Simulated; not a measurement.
```yaml
crystal:
  periodic: [false, false, false]
  atoms:
    - {symbol: O, position_ang: [-1.443215, -0.105619, -0.275034]}
    - {symbol: Si, position_ang: [-0.212035, -0.791307, 0.567690]}
    - {symbol: O, position_ang: [-0.569813, -2.395047, 0.313273]}
    - {symbol: H, position_ang: [-1.231874, 0.648926, -0.836057]}
    - {symbol: H, position_ang: [0.025574, -3.029555, 0.719171]}
basis:
  gaussian: {orbitals: def2-TZVPP}
hamiltonian: {xc: {name: wB97M-V}}
```

Geometry: moved along internal coordinates away from the minimum.

Work out the structure from the coordinates.

The molecule is H₂O₂Si. SMILES: `O[Si]O`. Among its groups: Si–O bond. Coordination: 2 O bent; 1 Si bent.

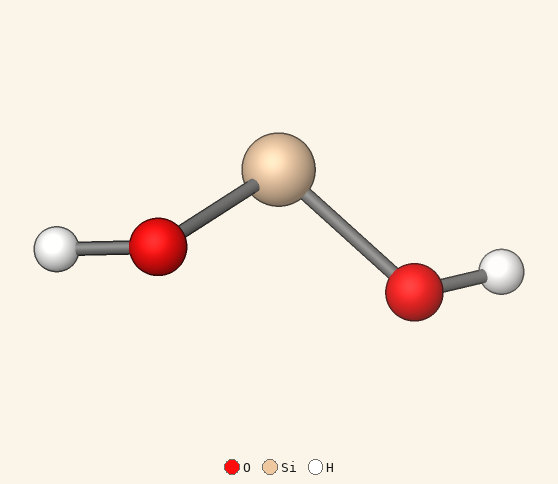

Simulated data, not a measurement (program: the program).

Run time: the run behind this (5 atoms in its input) took 4.1 s on 2 threads (processor not recorded). The program was a development build.
